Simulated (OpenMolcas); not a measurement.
# InCl2F (SMILES [F][In]([Cl])[Cl]): the HOMO–LUMO gap, rung by rung

The species is InCl2F (4 atoms), meant as a singlet with charge 0. SMILES: `[F][In]([Cl])[Cl]`. The shape is that of a PBE0-D4/def2-TZVP optimisation.

Each level gives the HOMO–LUMO gap (eV). The values are calculated.

```json
{"level": "SVWN5/def2-SVP (core potential)", "kind": "LDA", "program": "OpenMolcas", "value (eV)": "4.08", "CPU time": "17 s"}
{"level": "BLYP/def2-SVP (core potential)", "kind": "GGA", "program": "OpenMolcas", "value (eV)": "4.12", "CPU time": "21 s"}
{"level": "PBE/def2-SVP (core potential)", "kind": "GGA", "program": "OpenMolcas", "value (eV)": "4.25", "CPU time": "22 s"}
{"level": "revPBE/def2-SVP (core potential)", "kind": "GGA", "program": "OpenMolcas", "value (eV)": "4.32", "CPU time": "20 s"}
{"level": "r2SCAN/def2-SVP (core potential)", "kind": "meta-GGA", "program": "OpenMolcas", "value (eV)": "4.84", "CPU time": "26 s"}
{"level": "B3LYP/def2-SVP (core potential)", "kind": "global hybrid", "program": "OpenMolcas", "value (eV)": "5.98", "CPU time": "19 s"}
{"level": "M06-2X/def2-SVP (core potential)", "kind": "hybrid meta-GGA", "program": "OpenMolcas", "value (eV)": "8.92", "CPU time": "22 s"}
{"level": "PBE0/def2-SVP (core potential)", "kind": "global hybrid", "program": "OpenMolcas", "value (eV)": "6.60", "CPU time": "20 s"}
```

The values span 4.08 to 8.92 eV. Orbital gaps aren't excitation energies; they tend to grow with the share of exact exchange. Times are those of the runs behind each value, whatever else they computed, on shared processors: orders of magnitude only.

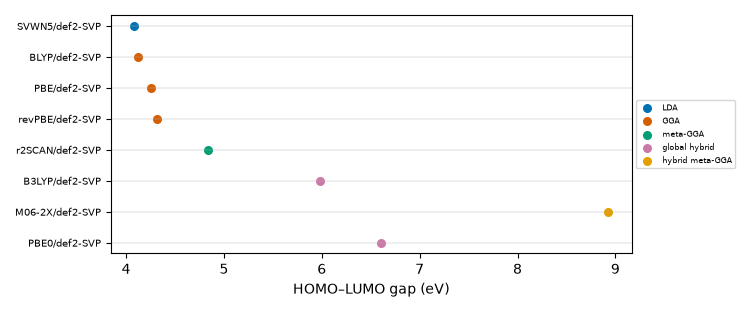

The values of the table, level by level.

Hardware used for the timed runs behind this: one thread of Intel Xeon Platinum 8259CL (Skylake/Cascade Lake). The hosts were shared with other jobs.
